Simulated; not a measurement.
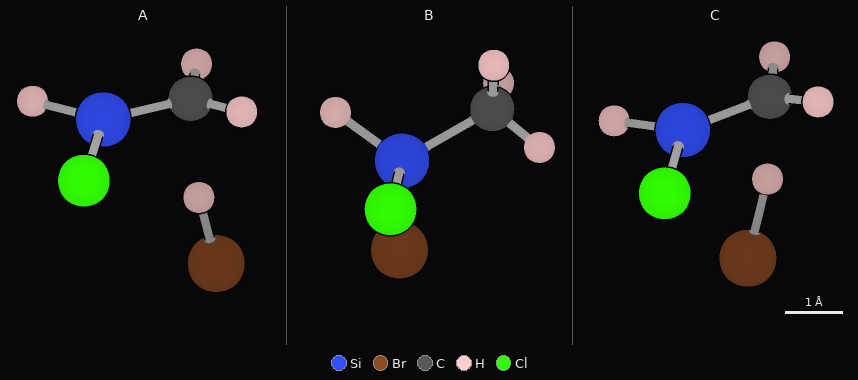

Three geometries of CH4BrClSi: a saddle point and the two minima that it joins, in shuffled order. The picture is a ball-and-stick view, seen from a free direction. Sticks join atoms that are closer than about 1.2 times the sum of their covalent radii (a little more with hydrogen).

Stationary points at PBE0-D4/def2-TZVP, single-point energies with PBE0-D4 (def2-TZVPP where no basis is named). The energies are electronic, without zero-point or thermal terms, and both ends are the minima reached downhill from the saddle, with any fragments still in contact.

Q: Which frame is the transition state, what reaction does it lead through, and what barrier is to be expected?

A: Frame C is the saddle point. Counted by bonded pieces, B holds CH₄BrClSi and A holds CH₃ClSi + HBr. From B over the saddle to A, a bond forms: Br–H (3.48 → 1.60 → 1.46 Å). Bonds break: Br–Si (2.22 → 3.19 → 4.09 Å), C–H (1.09 → 1.67 → 2.07 Å). The saddle has one imaginary mode, 458i cm⁻¹. With PBE0-D4 the barrier is 80.1 kcal/mol from B and 2.8 kcal/mol from A, and A lies 77.2 kcal/mol above B. By Pauling bond orders of the changing bonds the saddle lies closer to A, the higher end, as Hammond's postulate suggests.

Wall-clock times with 8 atoms in the input: PBE0-D4/def2-TZVPP (3 runs), 2.3 to 2.5 s each; PBE0-D4/def2-TZVP vibrational analysis (3 runs), 88 to 99 s each. They ran on 4 threads of Intel Xeon Platinum 8488C. This isn't a like-for-like benchmark. The hosts were shared with other jobs. The program was a development build.
